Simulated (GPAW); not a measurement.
# A GW run on BO (GaSe-type monolayer) in GPAW, with inputs changed

Aim: change inputs of a GW run on BO (GaSe-type monolayer) and see what moves.

Main program and level: GPAW 26.7.0; LDA and many-body steps on it, plane waves.

### 1. Starting point

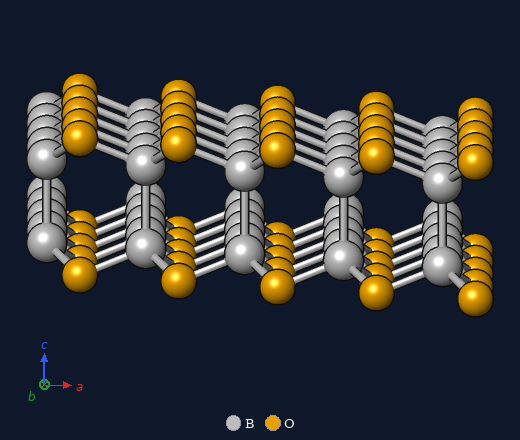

Start, viewed nearly edge on; boron light grey, oxygen orange. 5×5×1 cells are drawn.

The cell holds 4 atoms: 2 B and 2 O. Its edges and angles: a = 2.404 Å, b = 2.404 Å, c = 13.800 Å, α = 90.0°, β = 90.0°, γ = 120.0°. Vacuum lies along c.

Coordinates:

```
B O
1.0
     2.40440    0.00000    0.00000
    -1.20220    2.08227    0.00000
     0.00000    0.00000   13.80000
B O
2 2
Direct
  0.33333 0.66667 0.56384
  0.33333 0.66667 0.43616
  0.66667 0.33333 0.60465
  0.66667 0.33333 0.39535
```

The structure was relaxed with LDA. The runs that relaxed it are not among those shown.

### 2. Base

This step: GPAW 26.7.0; G0W0 on LDA, plane waves, PAW.

Now the one-shot GW correction: screening in the RPA, then the self-energy of the levels asked for.

The input, run.py:

```python
import json
import numpy as np
from gpaw.mpi import world
from gpaw.response.g0w0 import G0W0

gw = G0W0('full.gpw',
    filename='gw',
    kpts=[0, 6, 11, 12],
    bands=(7, 11),
    ecut=30,
    nbands=25,
    truncation='2D',
    integrate_gamma='sphere',
    q0_correction=True,
    frequencies={'type': 'nonlinear', 'domega0': 0.15, 'omega2': 15.0},
    eta=0.1,
    nblocksmax=True)
gw.calculate()
res = {mode: {k: v for k, v in r.items() if k != 'sigma_eskwn'}
       for mode, r in gw.all_results.items()}

if world.rank == 0:
    with open('result.json', 'w') as f:
        json.dump(res, f, default=lambda x: x.tolist())
```

Command:

```bash
mpirun -n 8 gpaw python run.py
```

Numbers of over 12 decimals in the logs are rounded to 6 here.

The log of the run:

```text
Using integrator: PointIntegrator
NonLinearFrequencyDescriptor(from 0.000 to 49.146 eV, 140 points)
Nonperiodic BCs:  [False False  True]
Using integrator: PointIntegrator
NonLinearFrequencyDescriptor(from 0.000 to 49.146 eV, 140 points)
Nonperiodic BCs:  [False False  True]
Applying analytical 2D correction to W:
    Evaluating Gamma point contribution to W on a 15x15x1 grid
  ___  _ _ _
 |   || | | |
 | | || | | |
 |__ ||_____|
 |___|

BZ k-points: Symmetries present (total): 12

  [... matrices ...]
225 k-points: 15 x 15 x 1 Monkhorst-Pack grid
27 k-points in the irreducible part of the Brillouin zone
       k-points in crystal coordinates                weights
   0:     0.00000000    0.00000000    0.00000000          1/225
   1:     0.06666667    0.00000000    0.00000000          6/225
   2:     0.13333333   -0.06666667    0.00000000          6/225
   3:     0.13333333    0.00000000    0.00000000          6/225
   4:     0.20000000   -0.06666667    0.00000000         12/225
   5:     0.20000000    0.00000000    0.00000000          6/225
   6:     0.26666667   -0.13333333    0.00000000          6/225
   7:     0.26666667   -0.06666667    0.00000000         12/225
   8:     0.26666667    0.00000000    0.00000000          6/225
   9:     0.33333333   -0.13333333    0.00000000         12/225
          ...
  26:     0.46666667    0.46666667    0.00000000          6/225

Distributing spins, k-points and bands (1 x 4 x 4) over 2 processes
Number of blocks: 4

Quasi particle states:
k-points (IBZ indices): [0, 6, 11, 12]
Band range: (7, 11)
  [... matrices ...]
Computational parameters:
Plane wave cut-off: 30 eV
Number of bands: 25
Coulomb cutoff: 2D
Broadening: 0.1 eV

fxc modes: GW
Kernel: RPA
Using full-frequency real axis integration
Summing all q:

Calculating screened Coulomb potential
2D Coulomb truncation
NonLinearFrequencyDescriptor(from 0.000 to 49.146 eV, 140 points)
Removing empty qpoint cache files...

Calculating chi0 body with:
    Ground state adapter containing:
    Number of spins: 1
    Number of kpoints: 225
    Number of irreducible kpoints: 27
    Number of completely occupied states: 9
    Number of partially occupied states: 9
    Occupied states memory: 2.1533203125 M / cpu

    Linear response parametrization:
    q_c: [0.0, 0.0, 0.0]
    Number of frequency points: 140
    Planewave cutoff: 30.0
    Number of bands: 25
    Number of planewaves: 13
    Broadening (eta): 0.1
    comm.size: 8
    kncomm.size: 2
    blockcomm.size: 4

    Memory estimate of potentially large arrays:
        chi0_wGG: 0.090256 M / cpu
Integrating chi0 body.

Symmetries of q_c:
    Direct symmetries (Uq -> q): 12
    Indirect symmetries (TUq -> q): 12
In total 24 allowed symmetries.

  [... matrices ...]
27 groups of equivalent kpoints. 88.0% reduction.

Integral kind: spectral function
Integrating chi0 head and wings.

Symmetries of q_c:
    Direct symmetries (Uq -> q): 12
    Indirect symmetries (TUq -> q): 12
In total 24 allowed symmetries.

  [... matrices ...]
27 groups of equivalent kpoints. 88.0% reduction.

Integral kind: spectral function wings
65.583461s |

Calculating chi0 body with:
    Ground state adapter containing:
    Number of spins: 1
    Number of kpoints: 225
    Number of irreducible kpoints: 27
    Number of completely occupied states: 9
    Number of partially occupied states: 9
    Occupied states memory: 2.1533203125 M / cpu

[... the further q-points ...]

Results:
f:      Occupation numbers
eps:     KS-eigenvalues [eV]
vxc:     KS vxc [eV]
exx:     Exact exchange [eV]
sigma:   Self-energies [eV]
dsigma:  Self-energy derivatives
Z:       Renormalization factors
qp:      QP-energies [eV]

k-point 0 (0): (0.000, 0.000, 0.000)                GW
band       f     eps     vxc     exx   sigma  dsigma       Z      qp
                                                                   GW
   7   1.000  -4.807 -22.118 -27.097   3.695  -0.196   0.836  -5.881
   8   1.000  -1.595 -17.849 -22.058   2.964  -0.200   0.833  -2.631
   9   0.000   5.068  -2.659  -1.258  -0.910  -0.059   0.944   5.532
  10   0.000   5.242  -4.478  -2.050  -1.403  -0.082   0.924   6.189

k-point 1 (6): (0.267, -0.133, 0.000)                GW
band       f     eps     vxc     exx   sigma  dsigma       Z      qp
                                                                   GW
   7   1.000  -5.851 -20.270 -26.494   4.221  -0.237   0.808  -7.471
   8   1.000  -1.269 -18.566 -22.717   3.040  -0.193   0.838  -2.200
[...]
k-point 2 (11): (0.333, 0.000, 0.000)                GW
band       f     eps     vxc     exx   sigma  dsigma       Z      qp
                                                                   GW
[...]
k-point 3 (12): (0.333, 0.333, 0.000)                GW
band       f     eps     vxc     exx   sigma  dsigma       Z      qp
                                                                   GW
[...]
8   1.000  -2.753 -15.088 -18.869   2.907  -0.211   0.826  -3.474
   9   0.000   3.657 -14.710  -9.223  -2.318  -0.169   0.855   6.367
  10   0.000   8.638 -16.903  -9.569  -3.334  -0.263   0.792  11.804
```

Elapsed: 54 s, on 8 MPI ranks of Intel Xeon Platinum 8488C (Sapphire Rapids), shared host; peak memory 3.2 GiB.

Numbers from this step:

```yaml
g0w0_gap_on_the_mesh: 7.731 eV
least_direct_g0w0_gap_on_the_computed_points: 8.163 eV
z_at_the_valence_top: 0.8380
z_at_the_conduction_bottom: 0.9443
starting_gap_on_the_mesh: 4.925 eV
k_of_the_valence_top: 0.2667, -0.1333, 0
k_of_the_conduction_bottom: 0, 0, 0
```

The gap on the mesh goes from 4.93 eV to 7.73 eV, a correction of +2.81 eV.

### 3. Point outside the list

Changes to run.py since step 2:

```diff
@@ -7,6 +7,6 @@
     filename='gw',
-    kpts=[0, 6, 11, 12],
+    kpts=[32],
     bands=(7, 11),
-    ecut=30,
-    nbands=25,
+    ecut=40,
+    nbands=39,
     truncation='2D',
```

Command:

```bash
mpirun -n 8 gpaw python run.py
```

The log of the run:

```text
Using integrator: PointIntegrator
NonLinearFrequencyDescriptor(from 0.000 to 61.556 eV, 153 points)
Nonperiodic BCs:  [False False  True]
Using integrator: PointIntegrator
NonLinearFrequencyDescriptor(from 0.000 to 61.556 eV, 153 points)
Nonperiodic BCs:  [False False  True]
Applying analytical 2D correction to W:
    Evaluating Gamma point contribution to W on a 15x15x1 grid
  ___  _ _ _
 |   || | | |
 | | || | | |
 |__ ||_____|
 |___|

--- the script ended with ---
IndexError: index 32 is out of bounds for axis 0 with size 27
```

It took 14 s on 8 MPI ranks; peak memory 1.5 GiB.

The run stopped with an error after 14 s.

The program's words: IndexError: index 32 is out of bounds for axis 0 with size 27

The fault put into this input: point outside the list.

### 4. Side by side

Times are wall times on 8 MPI ranks of Intel Xeon Platinum 8488C (Sapphire Rapids), shared host, good to a factor of about two.

| run | mesh | bands | screening cutoff (eV) | DFT gap (eV) | gap on the mesh (eV) | direct (eV) | time |
| --- | --- | --- | --- | --- | --- | --- | --- |
| base | 15×15×1 | 25 | 30 | 4.925 | 7.731 | 8.163 | 54 s |

### 5. Results

```json
{
 "base": "7.731 eV",
 "known limits": "not at the basis limit"
}
```

What this shows: Bands and cutoff are finite, so the gap is not at the basis limit. The miss can reach some tenths of an eV and take either sign; the mesh is an error of its own. These stock PAW sets were not made for GW. Mesh or cutoff lie under what a gap needs, so these runs test behaviour and cost; their gaps are not to be quoted.

[Paths, hosts, dates, memory and timing lines, banners, echoed tables and standing remarks are left out of the program output.]

[Logs are printed without paths, hosts, clocks, repeated set-up lines and the standing remarks that a program may print on its own settings, such as how far it seeks lower states.]

[Runs of the session that timed out or met a known fault of the program may be left out.]

[Hosts, paths, dates, database ids (printed as entryN), source tags and the programs' standing remarks are cut or masked in the printed files.]
